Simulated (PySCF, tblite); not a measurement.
# CH₆GeOSi: dynamics, then NMR shifts and electronic excitations on frames, part 2 of 2

tblite 0.8.0 and PySCF 2.14.0. Atoms count from 0. Earlier steps stand in the parts before.

### Step 9. Nuclear shieldings: 800 fs, PBE0/pcSseg-1

What the job is given:

```
{"job": {"kind": "nmr", "xc": "PBE0", "basis": "pcSseg-1", "pop": false}, "charge": 0, "multiplicity": 1}
O      1.284600    -1.310100    -0.524400
C      1.540400    -0.248900    -0.043700
Si     0.288100     0.732300     0.874900
Ge    -1.506900    -0.681200     0.531500
H      2.464700     0.266500    -0.344300
H     -0.057200     1.964600     0.258200
H      0.666000     1.071700     2.344600
H     -2.768500     0.251400     0.606000
H     -1.713900    -1.318700    -0.732500
H     -1.857700    -1.588600     1.680200
```

With the program's defaults for keys left out, this is: GIAO PBE0/pcSseg-1 NMR shielding, non-relativistic, gas phase.

Output:

```text
coarse grid: 39024 points
cycle   1  E = -2482.4954852755  dE = -2.584e-01  |g| = 1.053e+00  |ddm| = 2.960e+00
cycle   2  E = -2482.1274360373  dE =  3.680e-01  |g| = 1.678e+00  |ddm| = 1.973e+00
cycle   3  E = -2482.5929423861  dE = -4.655e-01  |g| = 3.900e-01  |ddm| = 1.687e+00
cycle   4  E = -2482.6181015006  dE = -2.516e-02  |g| = 7.430e-02  |ddm| = 2.470e-01
cycle   5  E = -2482.6186329114  dE = -5.314e-04  |g| = 1.134e-02  |ddm| = 5.434e-02
cycle   6  E = -2482.6186525383  dE = -1.963e-05  |g| = 2.724e-03  |ddm| = 1.331e-02
cycle   7  E = -2482.6186543468  dE = -1.808e-06  |g| = 6.151e-04  |ddm| = 3.972e-03
final grid: 79616 points
cycle   8  E = -2482.6186832032  dE =  1.189e-07  |g| = 1.077e-03  |ddm| = 1.567e-03
cycle   9  E = -2482.6186825303  dE =  6.729e-07  |g| = 2.202e-03  |ddm| = 1.901e-03
cycle  10  E = -2482.6186834241  dE = -8.938e-07  |g| = 1.218e-04  |ddm| = 1.329e-03
cycle  11  E = -2482.6186834280  dE = -3.929e-09  |g| = 1.924e-05  |ddm| = 1.470e-04
cycle  12  E = -2482.6186834280  dE = -3.683e-11  |g| = 3.842e-06  |ddm| = 1.510e-05
converged SCF energy = -2482.6186834280

GIAO shielding tensors (ppm)
atom      isotropic    diamagn.    paramagn.     s11        s22        s33       span
  0 O     -636.403     400.805   -1037.208  -1745.853   -556.517    393.162   2139.016
  1 C      -56.767     252.783    -309.550   -201.475    -84.227    115.401    316.876
  2 Si     419.853     881.513    -461.660    350.242    416.963    492.353    142.111
  3 Ge    1738.705    2757.367   -1018.662   1675.495   1766.489   1774.130     98.634
  4 H       19.287      27.831      -8.544     12.797     19.825     25.238     12.440
  5 H       27.603      29.846      -2.243     23.530     26.286     32.993      9.463
  6 H       26.036      27.175      -1.139     23.069     24.535     30.504      7.436
  7 H       28.365      28.559      -0.193     22.325     23.274     39.498     17.173
  8 H       29.289      30.929      -1.639     22.032     23.149     42.687     20.656
  9 H       28.578      29.069      -0.491     22.103     22.833     40.799     18.696
```

Run time: 26 s. Hardware: 1 thread of AMD EPYC, shared host; peak memory 0.74 GiB.

Key values: δ C1 243.7, O0 972.5, Si2 -70.7, Ge3 -408, H4 12.43, H6 5.68 ppm.

### Step 10. Excited states and response: 800 fs, PBE0/def2-SVPD

The job, as its differences from that of step 9:

```diff
@@ -1,2 +1,2 @@
-{"job": {"kind": "nmr", "xc": "PBE0", "basis": "pcSseg-1", "pop": false}, "charge": 0, "multiplicity": 1}
+{"job": {"kind": "uv", "xc": "PBE0", "basis": "def2-SVPD", "nstates": 5, "ntriplets": 0}, "charge": 0, "multiplicity": 1}
 O      1.284600    -1.310100    -0.524400
```

Method: TDDFT PBE0/def2-SVPD, vertical, gas phase, core orbitals frozen in the response.

Output:

```text
coarse grid: 39024 points
cycle   1  E = -2482.3328163388  dE = -2.082e-01  |g| = 7.185e-01  |ddm| = 3.579e+00
cycle   2  E = -2481.9664088311  dE =  3.664e-01  |g| = 1.514e+00  |ddm| = 1.880e+00
cycle   3  E = -2482.4266668680  dE = -4.603e-01  |g| = 1.504e-01  |ddm| = 1.457e+00
cycle   4  E = -2482.4294283817  dE = -2.762e-03  |g| = 4.907e-02  |ddm| = 1.509e-01
cycle   5  E = -2482.4297299413  dE = -3.016e-04  |g| = 6.214e-03  |ddm| = 4.680e-02
cycle   6  E = -2482.4297384724  dE = -8.531e-06  |g| = 1.690e-03  |ddm| = 1.052e-02
final grid: 79616 points
cycle   7  E = -2482.4297471878  dE =  1.398e-06  |g| = 3.260e-03  |ddm| = 6.679e-03
cycle   8  E = -2482.4297400198  dE =  7.168e-06  |g| = 6.910e-03  |ddm| = 7.714e-03
cycle   9  E = -2482.4297493397  dE = -9.320e-06  |g| = 3.054e-04  |ddm| = 5.070e-03
cycle  10  E = -2482.4297493592  dE = -1.949e-08  |g| = 4.300e-05  |ddm| = 3.907e-04
cycle  11  E = -2482.4297493596  dE = -3.902e-10  |g| = 8.093e-06  |ddm| = 6.208e-05
converged SCF energy = -2482.4297493596

Static polarisability (au): isotropic 75.114, principal 61.755 76.288 87.300

Singlet excitations
state   eV       nm        f      main configurations
  1   3.1776    390.2   0.00041   H->L 0.97
  2   4.9417    250.9   0.00197   H-1->L 0.93
  3   5.7581    215.3   0.00108   H-2->L 0.95
  4   6.0455    205.1   0.00732   H->L+1 0.96
  5   6.4851    191.2   0.00419   H-3->L 0.70, H->L+2 0.23
```

Run time: 35 s. Hardware: 1 thread of AMD EPYC, shared host; peak memory 0.72 GiB.

Key values: HOMO -7.52 eV, LUMO -2.15 eV; lowest singlet 3.18 eV.

### Step 11. NMR shieldings: 1000 fs, PBE0/pcSseg-1

What the job is given:

```
{"job": {"kind": "nmr", "xc": "PBE0", "basis": "pcSseg-1", "pop": false}, "charge": 0, "multiplicity": 1}
O      0.835600    -0.522800    -0.965500
C      1.062000     0.340300    -0.154800
Si    -0.381700     0.977300     0.855000
Ge    -1.657800    -0.889400     0.446500
H      1.982400     0.853700    -0.195200
H     -0.850400     2.033100    -0.099800
H     -0.170200     1.334600     2.230100
H     -2.606100    -1.021500     1.605500
H     -2.417400    -0.939300    -0.767300
H     -0.996300    -2.216400     0.362200
```

Method: GIAO PBE0/pcSseg-1 NMR shielding, non-relativistic, gas phase.

Output:

```text
coarse grid: 39024 points
cycle   1  E = -2482.4907233688  dE = -2.204e-01  |g| = 1.058e+00  |ddm| = 2.985e+00
cycle   2  E = -2482.0668045877  dE =  4.239e-01  |g| = 1.749e+00  |ddm| = 2.207e+00
cycle   3  E = -2482.5891632636  dE = -5.224e-01  |g| = 4.115e-01  |ddm| = 1.915e+00
cycle   4  E = -2482.6170067028  dE = -2.784e-02  |g| = 7.623e-02  |ddm| = 2.604e-01
cycle   5  E = -2482.6175650079  dE = -5.583e-04  |g| = 1.315e-02  |ddm| = 5.852e-02
cycle   6  E = -2482.6175937022  dE = -2.869e-05  |g| = 3.467e-03  |ddm| = 1.679e-02
cycle   7  E = -2482.6175965584  dE = -2.856e-06  |g| = 8.040e-04  |ddm| = 3.927e-03
final grid: 79616 points
cycle   8  E = -2482.6175884052  dE =  2.253e-07  |g| = 1.478e-03  |ddm| = 2.645e-03
cycle   9  E = -2482.6175870841  dE =  1.321e-06  |g| = 3.056e-03  |ddm| = 3.224e-03
cycle  10  E = -2482.6175888168  dE = -1.733e-06  |g| = 1.700e-04  |ddm| = 2.116e-03
cycle  11  E = -2482.6175888244  dE = -7.544e-09  |g| = 1.436e-05  |ddm| = 1.623e-04
cycle  12  E = -2482.6175888244  dE = -5.730e-11  |g| = 4.753e-06  |ddm| = 1.909e-05
converged SCF energy = -2482.6175888244

GIAO shielding tensors (ppm)
atom      isotropic    diamagn.    paramagn.     s11        s22        s33       span
  0 O     -606.494     401.427   -1007.921  -1657.419   -549.410    387.345   2044.764
  1 C      -63.388     252.382    -315.770   -213.193    -93.353    116.382    329.575
  2 Si     417.539     881.699    -464.160    336.351    453.406    462.859    126.509
  3 Ge    1721.004    2756.942   -1035.938   1628.178   1739.488   1795.346    167.167
  4 H       19.662      30.051     -10.388     12.706     21.319     24.962     12.256
  5 H       27.010      28.424      -1.414     23.596     25.566     31.868      8.273
  6 H       27.257      29.183      -1.926     23.415     25.429     32.929      9.514
  7 H       29.111      29.109       0.002     22.352     23.530     41.452     19.100
  8 H       29.427      30.665      -1.238     22.354     23.215     42.712     20.358
  9 H       28.643      29.998      -1.354     22.175     22.894     40.861     18.686
```

It took 25 s on 1 thread of AMD EPYC, shared host; peak memory 0.71 GiB.

This run: δ C1 250.3, O0 942.6, Si2 -68.4, Ge3 -390, H4 12.05, H5 4.71 ppm.

### Step 12. TDDFT and polarisability: 1000 fs, PBE0/def2-SVPD

The job, as its differences from that of step 11:

```diff
@@ -1,2 +1,2 @@
-{"job": {"kind": "nmr", "xc": "PBE0", "basis": "pcSseg-1", "pop": false}, "charge": 0, "multiplicity": 1}
+{"job": {"kind": "uv", "xc": "PBE0", "basis": "def2-SVPD", "nstates": 5, "ntriplets": 0}, "charge": 0, "multiplicity": 1}
 O      0.835600    -0.522800    -0.965500
```

With the program's defaults for keys left out, this is: TDDFT PBE0/def2-SVPD, vertical, gas phase, core orbitals frozen in the response.

Output:

```text
coarse grid: 39024 points
cycle   1  E = -2482.3276393539  dE = -1.709e-01  |g| = 7.265e-01  |ddm| = 3.665e+00
cycle   2  E = -2481.9111108625  dE =  4.165e-01  |g| = 1.585e+00  |ddm| = 2.006e+00
cycle   3  E = -2482.4251044515  dE = -5.140e-01  |g| = 1.554e-01  |ddm| = 1.572e+00
cycle   4  E = -2482.4279471548  dE = -2.843e-03  |g| = 5.271e-02  |ddm| = 1.572e-01
cycle   5  E = -2482.4282886320  dE = -3.415e-04  |g| = 6.816e-03  |ddm| = 5.073e-02
cycle   6  E = -2482.4282991002  dE = -1.047e-05  |g| = 2.044e-03  |ddm| = 1.237e-02
cycle   7  E = -2482.4283001142  dE = -1.014e-06  |g| = 4.493e-04  |ddm| = 3.216e-03
final grid: 79616 points
cycle   8  E = -2482.4282913810  dE = -2.647e-10  |g| = 7.348e-04  |ddm| = 5.230e-03
cycle   9  E = -2482.4282910699  dE =  3.111e-07  |g| = 1.465e-03  |ddm| = 1.777e-03
cycle  10  E = -2482.4282914895  dE = -4.196e-07  |g| = 1.229e-04  |ddm| = 1.140e-03
cycle  11  E = -2482.4282914935  dE = -4.061e-09  |g| = 1.325e-05  |ddm| = 1.570e-04
cycle  12  E = -2482.4282914936  dE = -3.729e-11  |g| = 4.101e-06  |ddm| = 2.466e-05
converged SCF energy = -2482.4282914936

Static polarisability (au): isotropic 73.364, principal 60.554 74.985 84.553

Singlet excitations
state   eV       nm        f      main configurations
  1   3.3135    374.2   0.00061   H->L 0.98
  2   5.1445    241.0   0.00907   H-1->L 0.98
  3   5.8188    213.1   0.02411   H->L+1 0.96
  4   6.1368    202.0   0.00434   H-2->L 0.97
  5   6.3361    195.7   0.00167   H->L+2 0.94
```

Run time: 37 s. Hardware: 1 thread of AMD EPYC, shared host; peak memory 0.72 GiB.

This run: HOMO -7.39 eV, LUMO -1.86 eV; lowest singlet 3.31 eV.

### Step 13. Side by side: NMR shifts

Shifts (ppm) of some atoms, chosen among heavy atoms and hydrogens apart, with basis size and wall time:

| frame | C1 | H6 | H7 | H9 | O0 | Si2 | Ge3 | functions | time |
| --- | --- | --- | --- | --- | --- | --- | --- | --- | --- |
| 250 fs | 263.3 | 4.73 | 3.61 | 2.40 | 995.6 | -50.4 | -395 | 129 | 24 s |
| 425 fs | 261.5 | 4.61 | 2.17 | 3.71 | 1046.5 | -70.4 | -414 | 129 | 23 s |
| 625 fs | 236.5 | 3.75 | 2.57 | 4.16 | 921.9 | -62.7 | -383 | 129 | 24 s |
| 800 fs | 243.7 | 5.68 | 3.35 | 3.14 | 972.5 | -70.7 | -408 | 129 | 26 s |
| 1000 fs | 250.3 | 4.46 | 2.61 | 3.07 | 942.6 | -68.4 | -390 | 129 | 25 s |

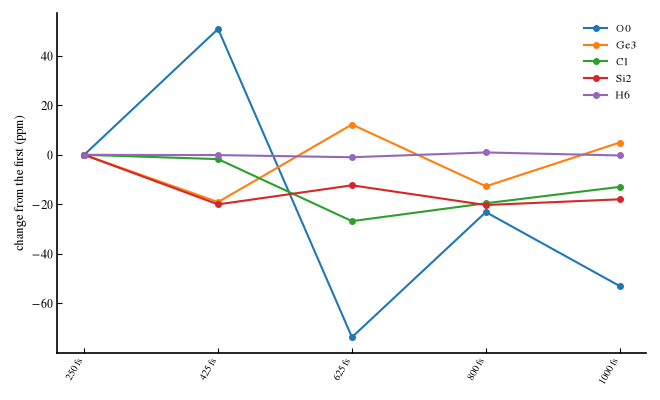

How five of the tabulated atoms move from run to run.

### Step 14. Side by side: electronic excitations

Excitations and ground-state properties, with basis size and wall time:

| frame | lowest singlet (eV) | brightest (eV) | f | gap (eV) | α (Å³) | μ (D) | functions | time |
| --- | --- | --- | --- | --- | --- | --- | --- | --- |
| 250 fs | 3.18 | 5.95 | 0.029 | 5.41 | 11.23 | 2.33 | 153 | 34 s |
| 425 fs | 3.06 | 5.44 | 0.021 | 5.31 | 11.32 | 2.61 | 153 | 34 s |
| 625 fs | 3.28 | 5.66 | 0.030 | 5.38 | 11.54 | 2.20 | 153 | 34 s |
| 800 fs | 3.18 | 6.05 | 0.007 | 5.37 | 11.13 | 2.30 | 153 | 35 s |
| 1000 fs | 3.31 | 5.82 | 0.024 | 5.53 | 10.87 | 2.80 | 153 | 37 s |

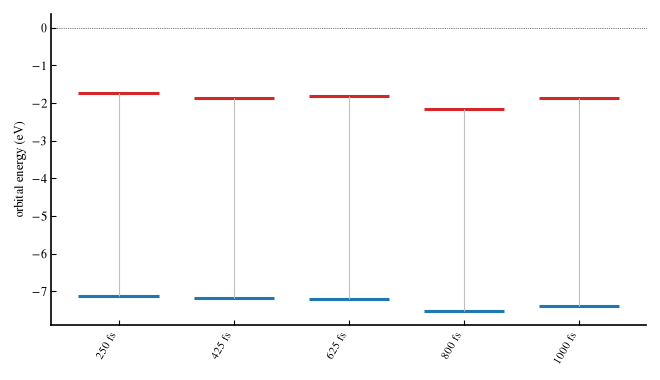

HOMO (blue) and LUMO (red) run by run.

### Step 15. What came out

What follows sums up all 2 parts.

```
                                         quantity                                    value
                                       thermostat                                    300 K
                    mean temperature, second half                                    314 K
          mean potential energy above the minimum                                  0.35 eV
   13C shifts against TMS (PBE0/pcSseg-1, 250 fs)                                263.3 ppm
    1H shifts against TMS (PBE0/pcSseg-1, 250 fs)  13.01, 5.18, 4.73, 3.61, 2.40, 2.15 ppm
   17O shifts against H2O (PBE0/pcSseg-1, 250 fs)                                995.6 ppm
  29Si shifts against TMS (PBE0/pcSseg-1, 250 fs)                                -50.4 ppm
73Ge shifts against GeMe4 (PBE0/pcSseg-1, 250 fs)                                 -395 ppm
          lowest singlet (PBE0/def2-SVPD, 250 fs)              3.18 eV (390 nm), f = 0.001
         brightest single state of those computed              state 4, 5.95 eV, f = 0.029
                         range of the shift of O0                      921.9 to 1046.5 ppm
                      range of the lowest singlet                          3.06 to 3.31 eV
```

What this shows: In the second half the potential energy averages 0.35 eV above the minimum; equipartition over 24 harmonic modes at 300 K would give 0.31 eV. With 10 atoms the temperature swings widely (128 to 462 K). Shifts at one fixed geometry are not the observed spectrum, which averages over the motion. In the first frame run (250 fs): Shielding is most anisotropic at O0 (span 2132 ppm, paramagnetic term -1061 ppm). The first singlet state (HOMO→LUMO 0.99) lies at 3.18 eV and is dark; of the 5 states computed, the strongest absorption comes from state 4 at 5.95 eV. In ppm, O0 moves most: its shift spreads over 124.6 ppm, from 921.9 (625 fs) to 1046.5 (425 fs). The lowest singlet runs from 3.06 eV (425 fs) to 3.31 eV (1000 fs), while the orbital gap spans 5.31 to 5.53 eV. The lowest state need not be the same one in every run. Spin-orbit coupling is left out, which matters for shieldings and couplings at and beside the heavy atoms.
